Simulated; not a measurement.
# Simulated STM of Rh(110)-(1x3) missing row, part 2 of 3

Wanted: filled- and empty-state images of Rh(110)-(1x3) missing row.

Plane-wave DFT, LDA, built-in PAW (the session's first sound run).

So far, work function, upper face (eV): step 2 (relaxing the slab) 5.10.

## 3. Images and spectra

This step: plane-wave DFT, LDA, built-in PAW; Tersoff-Hamann images.

In the Tersoff-Hamann model the current follows the density of the states between the Fermi level and the bias, at the tip's place. That density is a faint tail, so the mesh is dense, empty bands are added and converged tightly, and narrow windows give the spectrum.

input.yaml

```yaml
crystal:
  lattice:
    - [11.4, 0.0, 0.0]
    - [0.0, 2.6870057685, 0.0]
    - [0.0, 0.0, 22.374011537]
  atoms:
    - { symbol: Rh, position: [1.7e-09, 0.0, 0.3799050513] }
    - { symbol: Rh, position: [0.3333333317, 0.0, 0.3799050513] }
    - { symbol: Rh, position: [0.6666666667, 0.0, 0.3799050513] }
    - { symbol: Rh, position: [0.1666666667, 0.5, 0.4399525256] }
    - { symbol: Rh, position: [0.5000000017, 0.5, 0.4399525256] }
    - { symbol: Rh, position: [0.8333333317, 0.5, 0.4399525256] }
    - { symbol: Rh, position: [0.0015040341, 0.0, 0.4943484111] }
    - { symbol: Rh, position: [0.3318292992, 0.0, 0.4943484111] }
    - { symbol: Rh, position: [0.6666666667, 0.0, 0.4985857256] }
    - { symbol: Rh, position: [0.1666666667, 0.5, 0.5589929715] }
    - { symbol: Rh, position: [0.497737324, 0.5, 0.554722727] }
    - { symbol: Rh, position: [0.8355960093, 0.5, 0.554722727] }
    - { symbol: Rh, position: [-0.0014090002, 0.0, 0.6076124131] }
    - { symbol: Rh, position: [0.3347423335, 0.0, 0.6076124131] }
kpoints:
  mp_grid: { grid: [6, 22, 1] }
hamiltonian:
  xc: lda
scf:
  occupations: { method: fermi_dirac, width: 0.05 }
  convergence: { dr2_threshold: 1.0e-09 }
  n_extra_bands: 28
efield:
  axis: 3
  dipole_correction: true
  ramp_position: 0.97
  ramp_width: 0.06
output:
  band_densities:
    - { e_range: [-0.3, 0] }
    - { e_range: [-1.0, 0] }
    - { e_range: [-2.0, 0] }
    - { e_range: [0, 0.3] }
    - { e_range: [0, 1.0] }
    - { e_range: [0, 2.0] }
    - { e_range: [-2.0, -1.8] }
    - { e_range: [-1.8, -1.6] }
    - { e_range: [-1.6, -1.4] }
    - { e_range: [-1.4, -1.2] }
    - { e_range: [-1.2, -1.0] }
    - { e_range: [-1.0, -0.8] }
    - { e_range: [-0.8, -0.6] }
    - { e_range: [-0.6, -0.4] }
    - { e_range: [-0.4, -0.2] }
    - { e_range: [-0.2, 0.0] }
    - { e_range: [0.0, 0.2] }
    - { e_range: [0.2, 0.4] }
    - { e_range: [0.4, 0.6] }
    - { e_range: [0.6, 0.8] }
    - { e_range: [0.8, 1.0] }
    - { e_range: [1.0, 1.2] }
    - { e_range: [1.2, 1.4] }
    - { e_range: [1.4, 1.6] }
    - { e_range: [1.6, 1.8] }
    - { e_range: [1.8, 2.0] }
  band_residual_tolerance: 0.0001
  dos: { projected: true, e_range: [-5, 4] }
  write_potential: true
  write_density: true
  volumetric_format: npy
```

Started as:

```console
dft run input.yaml --threads 4 --pin off --max-ram 6144MiB --backend cpu --events-out ev --progress --plain --runs-dir out
```

Numbers of over 12 decimals in the logs are rounded to 6 here.

What it wrote:

```text
[...]
Crystal: 14 atoms, lattice volume = 685.358 Å³
Basis set: ecut = 420 eV, 13465 PW (Γ)
Bands: 147, of which v1, the nominal top of the filled ones, is band 119 counted from 1 (118 counted from 0)
Symmetry: 4 space group operations
[...]
k-points: 48 of 132
[...]
SCF iter   1: F=—  HF=-87888.867137 eV  |F-HF|=—  |Δ(HF+E_count)|=         —  Δρ=9.92e-3  dr2=1.17e0  ethr=1.77e-3  p=-0.052 e·Å  D=-1.38e-2 V/Å  ΔV_dip=0.31 eV  dr2_dipole=1.94e-1  V_vac-E_F(+/−)=4.92/4.61 eV  ⟨swp⟩=9.0  Hψ=33423  notcnv=0  defer=265
[...]
SCF iter  13: F=-87888.773708 eV  HF=-87888.773708 eV  |F-HF|=1.59e-9  |Δ(HF+E_count)|=   4.64e-9  Δρ=1.05e-7  dr2=1.06e-10  ethr=1.00e-12  p=-0.034 e·Å  D=-8.90e-3 V/Å  ΔV_dip=0.20 eV  dr2_dipole=9.39e-12  V_vac-E_F(+/−)=5.11/4.91 eV  ⟨swp⟩=25.9  Hψ=26177  notcnv=0
SCF 1 converged in 13 iterations: F = -87888.773708 eV  dr2 = 1.06e-10
[...]
NSCF: frozen V_eff on 24 k-points
efield: sawtooth ramp at fractional position 0.9700 (kept from the solve that this one continues, or follows in the run), width 0.0600; the density the first Hamiltonian is built on has a dipole p = -0.034 e·Å; the dipole correction subtracts the counter field D = -8.90e-3 V/Å, which shifts the + side's vacuum level by +0.20 eV against the − side's; the planar-averaged density in the ramp window peaks in size at 5.9e-7 e/Å³
[...]
SCF converged after 13 iterations
Free energy (F): -87888.773708 eV
[...]
Internal energy: -87888.551090 eV  (E = F + TS)
E sigma→0 (E₀):  -87888.662399 eV
Entropy (-TS):   -0.222618 eV (-15.901 meV/atom)
Fermi energy:    2.586283 eV
Dipole field:    D = -0.008906 V/Å  (p = -0.033732 e·Å, saw-weighted, corrected)
Work function:   Φ+ = 5.1128 eV   Φ− = 4.9135 eV
[...]
--- Band table (eV; the first three rows and the last of 48) ---
  k-point 0: bands = [... 115 lower, 2.0803, 2.1606, 2.2734, 2.3315, 2.4610, 2.5673, 2.5958, 2.6815, ... 24 higher]
  k-point 1: bands = [... 115 lower, 2.0748, 2.1026, 2.3582, 2.3674, 2.3784, 2.5199, 2.6624, 2.6834, ... 24 higher]
  k-point 2: bands = [... 115 lower, 2.0665, 2.1452, 2.2723, 2.2987, 2.3299, 2.5084, 2.5557, 2.5896, ... 24 higher]
  k-point 47: bands = [... 115 lower, 2.9722, 3.0465, 3.1570, 3.2026, 3.2525, 3.2922, 3.3583, 3.3730, ... 24 higher]
--- Band densities, each state counted as filled ---
  window                                       electrons  max residual (eV)  cut levels
  e_range: [-0.3, 0]                            8.484848             4.4e-6           0
  e_range: [-1, 0]                             24.166667             4.4e-6           0
  e_range: [-2, 0]                             45.560606             4.4e-6           0
  e_range: [0, 0.3]                             7.772727             2.1e-5           0
  e_range: [0, 1]                              22.015152             4.7e-5           0
  e_range: [0, 2]                              26.409091             4.7e-5           0
  e_range: [-2, -1.8]                           4.015152             2.2e-6           0
  e_range: [-1.8, -1.6]                         3.560606             2.0e-6           0
  e_range: [-1.6, -1.4]                         4.757576             1.9e-6           0
  e_range: [-1.4, -1.2]                         5.121212             1.9e-6           0
  e_range: [-1.2, -1]                           3.939394             1.9e-6           0
  e_range: [-1, -0.8]                           4.333333             1.8e-6           0
  e_range: [-0.8, -0.6]                         4.893939             2.1e-6           0
  e_range: [-0.6, -0.4]                         4.393939             2.2e-6           0
  e_range: [-0.4, -0.2]                         4.712121             2.1e-6           0
  e_range: [-0.2, 0]                            5.833333             4.4e-6           0
  e_range: [0, 0.2]                             4.909091             1.7e-5           0
  e_range: [0.2, 0.4]                           4.818182             2.1e-5           0
  e_range: [0.4, 0.6]                           5.272727             4.7e-5           0
  e_range: [0.6, 0.8]                           5.242424             4.2e-5           0
  e_range: [0.8, 1]                             1.772727             4.0e-5           0
  e_range: [1, 1.2]                             1.030303             3.5e-5           0
  e_range: [1.2, 1.4]                           0.787879             3.2e-5           0
  e_range: [1.4, 1.6]                           0.893939             2.8e-5           0
  e_range: [1.6, 1.8]                           0.560606             2.6e-5           0
  e_range: [1.8, 2]                             1.121212             3.2e-5           0
```

Wall time 6.6 min (4 threads of Arm Neoverse V1, shared host); peak memory 5.5 GiB; 26 min of CPU time.

The column dr2 measures how far the density is from self-consistency, as an energy; F and HF (Harris–Foulkes) agree once it is small.

This step gave:

| Property | Result |
| --- | --- |
| energy at zero smearing | -87888.6624 eV |
| work function, upper face | 5.113 eV |
| work function, lower face | 4.913 eV |
| dipole along the normal | -0.03373 e·Å |
| decay constant at -0.3 V | 1.280 Å⁻¹ |
| decay constant at -1 V | 1.286 Å⁻¹ |
| decay constant at -2 V | 1.319 Å⁻¹ |
| decay constant at +0.3 V | 1.275 Å⁻¹ |
| decay constant at +1 V | 1.117 Å⁻¹ |
| decay constant at +2 V | 1.099 Å⁻¹ |
| step between the vacuum levels | 0.1993 eV |

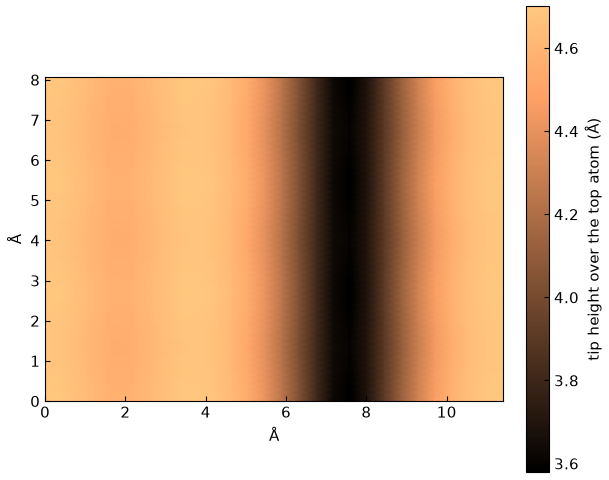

Tip height over the top atom over a1 and a2. Constant current at the density 7.851e-07 e/Å^3, sample bias +0.3 V. The cell is repeated, with its origin at the lower left corner.

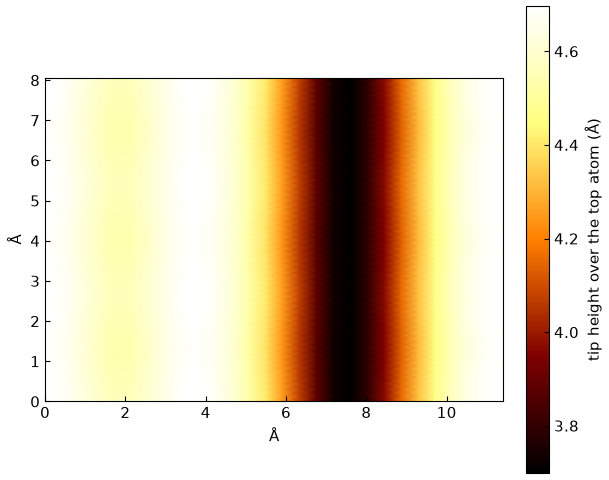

Tip height over the top atom over a1 and a2. Constant current at the density 1.141e-06 e/Å^3, sample bias -0.3 V. The cell is repeated, with its origin at the lower left corner.

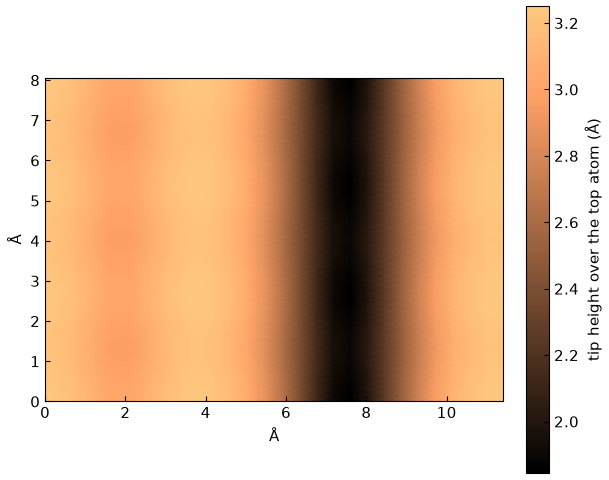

Tip height over the top atom over a1 and a2. Constant current at the density 1.853e-04 e/Å^3, sample bias -1 V. The cell is repeated, with its origin at the lower left corner.

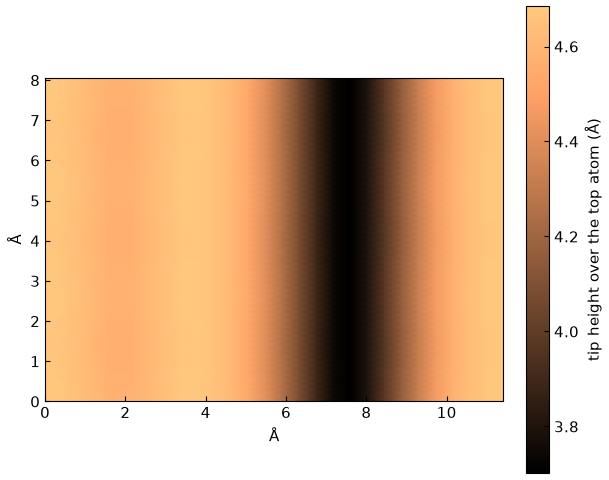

Tip height over the top atom over a1 and a2. Constant current at the density 3.949e-06 e/Å^3, sample bias -1 V. The cell is repeated, with its origin at the lower left corner.

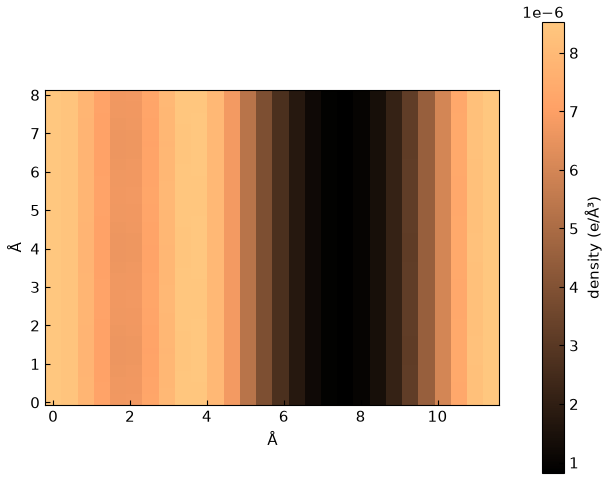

Density over a1 and a2. Constant height 4.5 Å over the top atom, sample bias -2 V. The cell is repeated, with its origin at the lower left corner.

Table of local density of states 4 A over the top atom by energy, zero at the Fermi level; values in e/(Å³ eV):

```csv
energy (eV),mean over the cell,over Rh (atom 13)
-1.90,2.5e-6,3.8e-6
-1.70,4.6e-6,8.3e-6
-1.50,7.0e-6,1.2e-5
-1.30,4.6e-6,8.3e-6
-1.10,7.3e-6,1.1e-5
-0.90,8.6e-6,1.4e-5
-0.70,1.5e-5,2.6e-5
-0.50,2.0e-5,3.5e-5
-0.30,1.5e-5,2.5e-5
-0.10,1.3e-5,2.3e-5
0.10,8.3e-6,1.3e-5
0.30,1.0e-5,2.2e-5
0.50,8.6e-5,1.5e-4
0.70,6.1e-5,1.1e-4
0.90,4.5e-5,7.7e-5
1.10,4.9e-5,7.9e-5
1.30,3.9e-5,6.6e-5
1.50,4.7e-5,7.2e-5
1.70,2.4e-5,3.5e-5
1.90,5.0e-5,7.6e-5
```

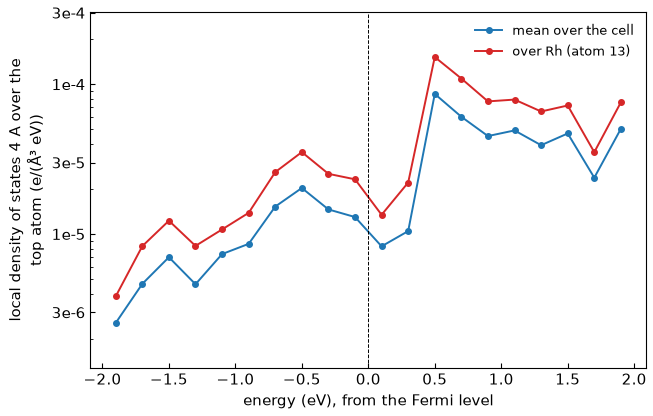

Local density of states 4 A over the top atom against energy.

States from 0 to 2 eV. Planar mean of the window's density against height over the top atom:

```csv
height over the top atom (Å),planar mean of the window's density (e/Å³)
1.50,0.0138
1.75,0.00892
2.00,0.00558
2.25,0.00343
2.50,0.00208
2.75,0.00124
3.00,7.3e-4
3.25,4.3e-4
3.50,2.5e-4
3.75,1.5e-4
4.00,8.4e-5
4.25,4.8e-5
4.50,2.8e-5
4.75,1.6e-5
5.00,9.1e-6
5.25,5.2e-6
5.50,3.0e-6
5.75,1.7e-6
6.00,9.8e-7
6.25,5.6e-7
6.50,3.3e-7
6.75,1.9e-7
7.00,1.1e-7
```

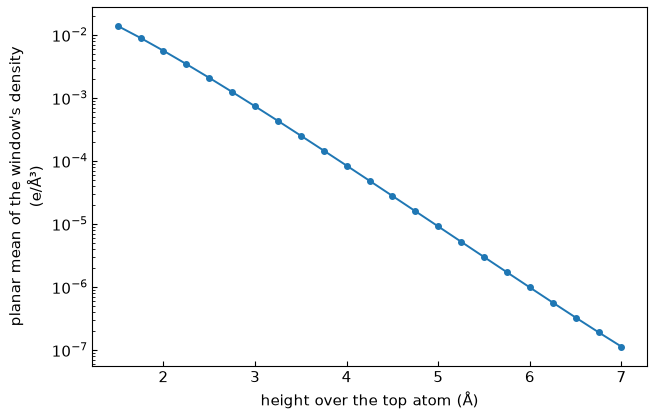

Planar mean of the window's density against height over the top atom.

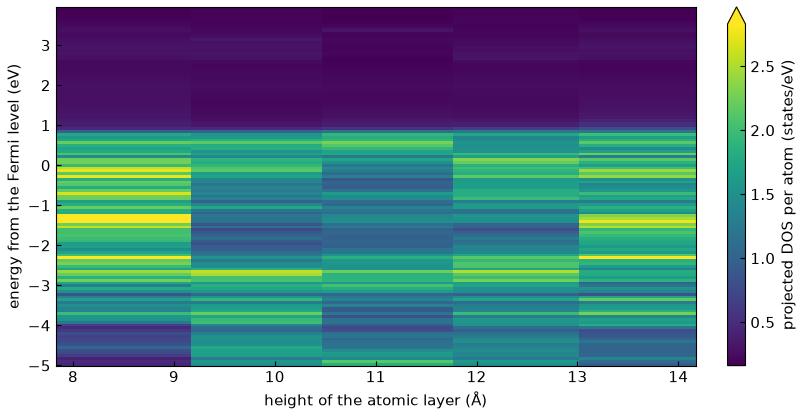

Projected DOS per atom over height of the atomic layer and energy from the Fermi level. Layers: Rh3 Rh3 Rh3 Rh3 Rh2 from below.

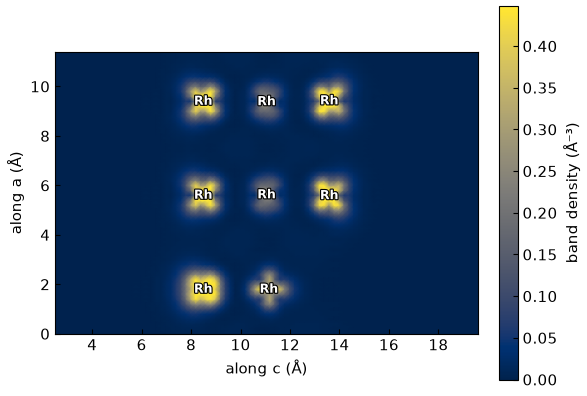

Band density in the ca plane at fractional y = 0.000, with atoms of Rh within 0.2 Å of it. The map starts off the cell's origin, so that atoms lie inside it. The far vacuum is left out of the map.

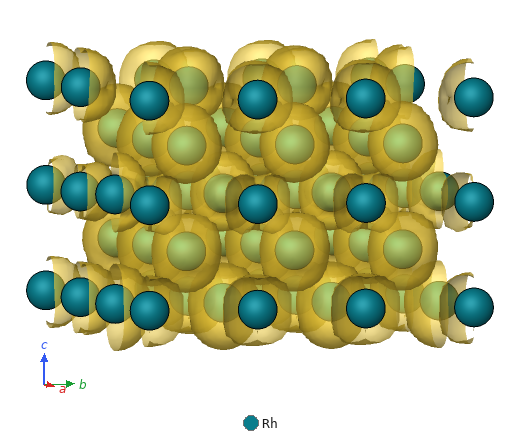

Surface of band density = 0.055 Å⁻³, which holds about 70 % of the integral of its size. 1×3×1 cells are drawn.

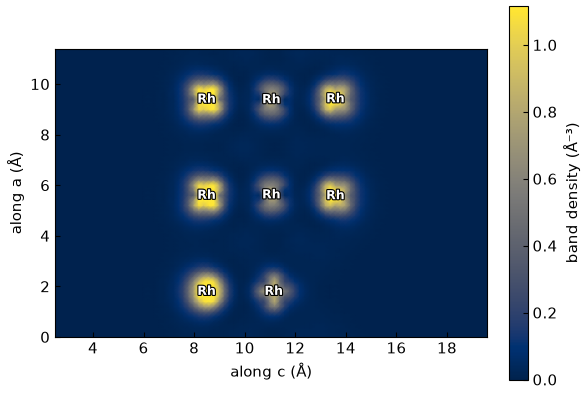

Band density in the ca plane at fractional y = 0.000, with atoms of Rh within 0.2 Å of it. The map starts off the cell's origin, so that atoms lie inside it. The far vacuum is left out of the map.

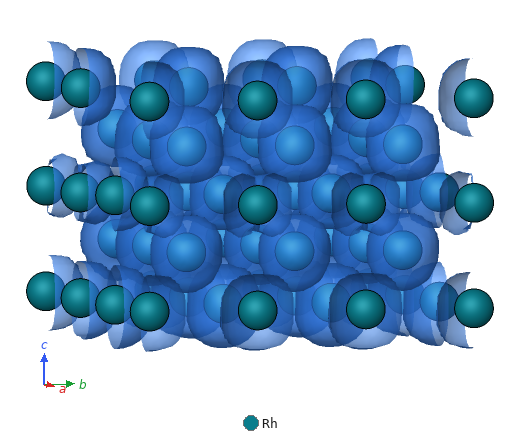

Surface of band density = 0.14 Å⁻³, which holds about 70 % of the integral of its size. 1×3×1 cells are drawn.

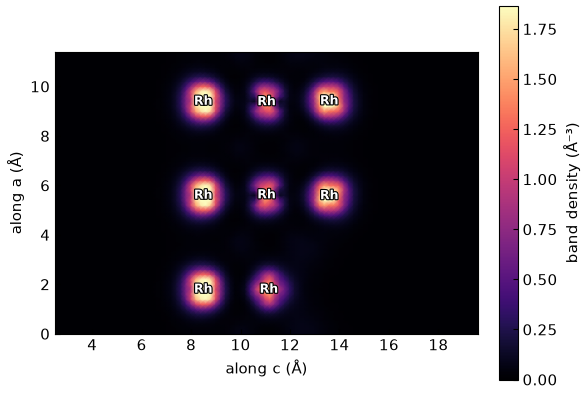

Band density in the ca plane at fractional y = 0.000, with atoms of Rh within 0.2 Å of it. The map starts off the cell's origin, so that atoms lie inside it. The far vacuum is left out of the map.

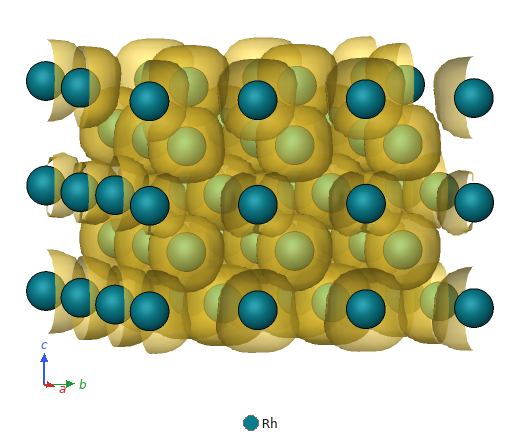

Surface of band density = 0.22 Å⁻³, which holds about 70 % of the integral of its size. 1×3×1 cells are drawn.

By hand: a state at energy E under a flat barrier decays with κ = 0.512 √(barrier in eV) Å⁻¹. For the window at +0.3 V the mean barrier is 5.11 − (+0.15) = 4.96 eV, so κ = 1.14 Å⁻¹ for states at the zone centre; the fit gives 1.27 Å⁻¹. It is larger, as for states with momentum along the surface, which decay faster.

Over the biases and setpoints the corrugation runs from 0.99 to 1.5 Å.

(Part 2 of 3 ends here.)

[Logs are printed without paths, hosts, clocks, repeated set-up lines and the standing remarks that a program may print on its own settings, such as how far it seeks lower states.]

[Hosts, paths, dates, database ids (printed as entryN), source tags and the programs' standing remarks are cut or masked in the printed files.]
